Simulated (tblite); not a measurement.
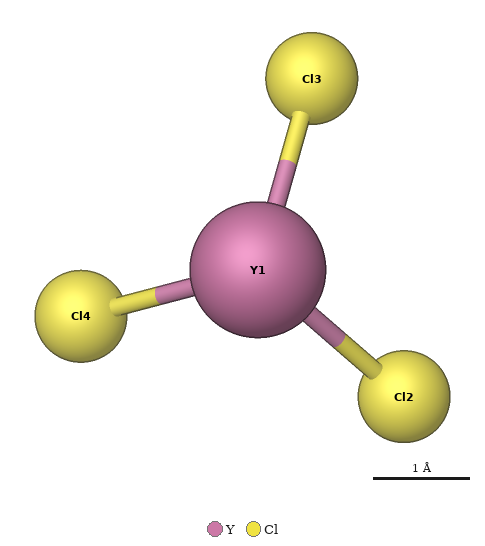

**Figure 1.** The input geometry (ball-and-stick view, seen on its broad side; atoms are numbered from 1 in the order of the input). Sticks mark near contacts. Bond lengths as drawn: Cl–Y 2.40 to 2.41 Å.

## Geometry relaxation of YCl3

YCl3, SMILES [Cl][Y]([Cl])[Cl], computed with GFN2-xTB geometry optimisation, gas phase (tblite 0.8.0).

**Input**
```
{"job": {"kind": "relax", "xc": "GFN2-xTB", "basis": "xTB"}, "charge": 0, "multiplicity": 1}
Y      0.006200    -0.005300     0.987800
Cl     2.004200    -0.012900    -0.333700
Cl    -0.966500     1.744800    -0.339300
Cl    -1.023400    -1.717000    -0.360500
```

The first line tells a small driver script what to run in tblite; the rest is the geometry in Å.

Command:
```bash
OMP_NUM_THREADS=1 python <driver script> task.json out
```

**Output**
```
step      E/eV     max force
  0    -409.48608    0.078
  1    -409.48625    0.066
  2    -409.48673    0.027
  3    -409.48676    0.025
  4    -409.48701    0.030
  5    -409.48707    0.023
  6    -409.48710    0.016
  7    -409.48711    0.014
  8    -409.48712    0.009
```

**Trajectory as extended XYZ (Å, eV, eV/Å), 9 frames, from step=0 to step=8**
```
4
Properties=species:S:1:pos:R:3:forces:R:3 step=0 energy=-409.48608
Y     0.0062   -0.0053    0.9878   -0.0610  -0.0250   0.0100
Cl    2.0042   -0.0129   -0.3337    0.0710  -0.0100  -0.0300
Cl   -0.9665    1.7448   -0.3393   -0.0210   0.0360   0.0000
Cl   -1.0234   -1.7170   -0.3605    0.0110   0.0000   0.0200
4
Properties=species:S:1:pos:R:3:forces:R:3 step=1 energy=-409.48625
Y     0.0053   -0.0056    0.9879   -0.0490  -0.0200   0.0060
Cl    2.0052   -0.0131   -0.3341    0.0610  -0.0100  -0.0240
Cl   -0.9668    1.7453   -0.3393   -0.0200   0.0340   0.0010
Cl   -1.0233   -1.7170   -0.3602    0.0080  -0.0040   0.0160
4
Properties=species:S:1:pos:R:3:forces:R:3 step=2 energy=-409.48673
Y     0.0004   -0.0076    0.9886    0.0130   0.0110  -0.0130
Cl    2.0113   -0.0141   -0.3365    0.0090  -0.0100   0.0100
Cl   -0.9688    1.7486   -0.3392   -0.0160   0.0210   0.0060
Cl   -1.0225   -1.7174   -0.3585   -0.0060  -0.0230  -0.0030
4
Properties=species:S:1:pos:R:3:forces:R:3 step=3 energy=-409.48676
Y     0.0003   -0.0076    0.9884    0.0150   0.0120  -0.0140
Cl    2.0119   -0.0143   -0.3365    0.0060  -0.0090   0.0110
Cl   -0.9691    1.7492   -0.3391   -0.0150   0.0190   0.0060
Cl   -1.0225   -1.7178   -0.3585   -0.0060  -0.0220  -0.0040
4
Properties=species:S:1:pos:R:3:forces:R:3 step=4 energy=-409.48701
Y    -0.0001   -0.0065    0.9862    0.0170   0.0120  -0.0220
Cl    2.0174   -0.0169   -0.3360   -0.0120  -0.0060   0.0150
Cl   -0.9735    1.7554   -0.3379   -0.0040   0.0020   0.0080
Cl   -1.0233   -1.7225   -0.3581   -0.0010  -0.0080  -0.0010
4
Properties=species:S:1:pos:R:3:forces:R:3 step=5 energy=-409.48707
Y     0.0007   -0.0056    0.9847    0.0060   0.0060  -0.0210
Cl    2.0188   -0.0180   -0.3351   -0.0100  -0.0040   0.0100
Cl   -0.9752    1.7577   -0.3372    0.0000  -0.0030   0.0080
Cl   -1.0237   -1.7246   -0.3581    0.0040   0.0010   0.0040
4
Properties=species:S:1:pos:R:3:forces:R:3 step=6 energy=-409.48710
Y     0.0014   -0.0049    0.9837   -0.0040   0.0000  -0.0160
Cl    2.0188   -0.0185   -0.3345   -0.0040  -0.0030   0.0040
Cl   -0.9759    1.7585   -0.3368    0.0010  -0.0030   0.0060
Cl   -1.0239   -1.7255   -0.3582    0.0070   0.0060   0.0060
4
Properties=species:S:1:pos:R:3:forces:R:3 step=7 energy=-409.48711
Y     0.0017   -0.0047    0.9831   -0.0070  -0.0020  -0.0120
Cl    2.0186   -0.0187   -0.3342   -0.0010  -0.0030   0.0010
Cl   -0.9760    1.7585   -0.3365    0.0000  -0.0020   0.0050
Cl   -1.0238   -1.7256   -0.3581    0.0070   0.0070   0.0060
4
Properties=species:S:1:pos:R:3:forces:R:3 step=8 energy=-409.48712
Y     0.0017   -0.0046    0.9820   -0.0080  -0.0020  -0.0040
Cl    2.0184   -0.0190   -0.3338    0.0020  -0.0030  -0.0020
Cl   -0.9761    1.7586   -0.3361    0.0000   0.0000   0.0020
Cl   -1.0235   -1.7255   -0.3578    0.0060   0.0050   0.0040
```

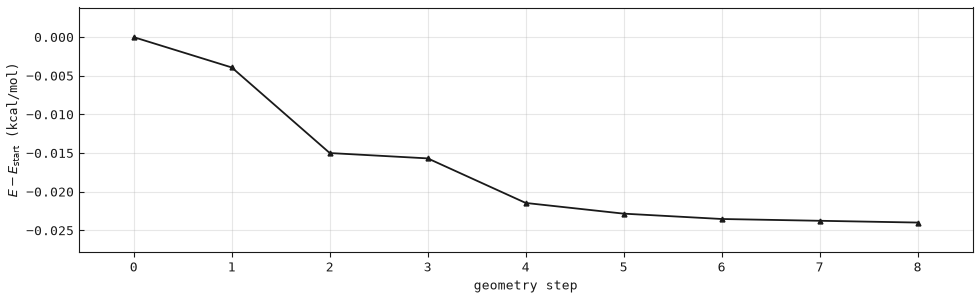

**Figure 2.** Progress of the relaxation, step by step (steps are counted from 0).

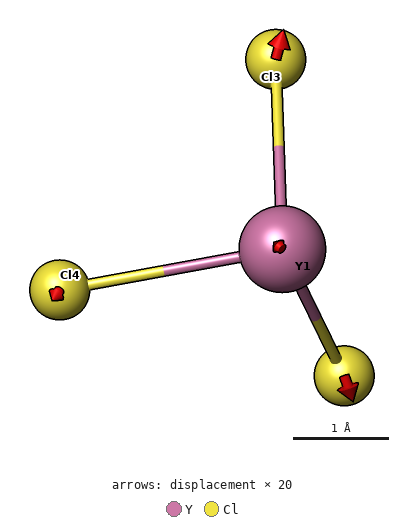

**Figure 3.** The starting structure with the displacements as red arrows, magnified 20 times (ball-and-stick view, seen at a tilt). The two geometries are laid on each other by the best rigid fit. Cl3 moves most after the best rigid fit: 0.017 Å. Largest moves by element: Cl 0.017 Å, Y 0.007 Å. Among the contacts that change: Y1–Cl2 2.396 → 2.408 Å. After 8 geometry steps the energy has fallen by 0.02 kcal/mol. The largest force component goes from 0.071 to 0.008 eV/Å. (Atoms are counted from 1 in the order of the input.)

**Results in brief**

| quantity | value |
| --- | --- |
| outcome | converged |
| total energy | −409.4871 eV |
| hardware | 1 CPU thread, shared host |
| peak memory | 0.18 GiB |

Cost: the GFN2-xTB geometry optimisation behind this (4 atoms in its input) took 0.04 s on one thread of Intel Xeon Platinum 8375C. The machine was shared with other jobs.
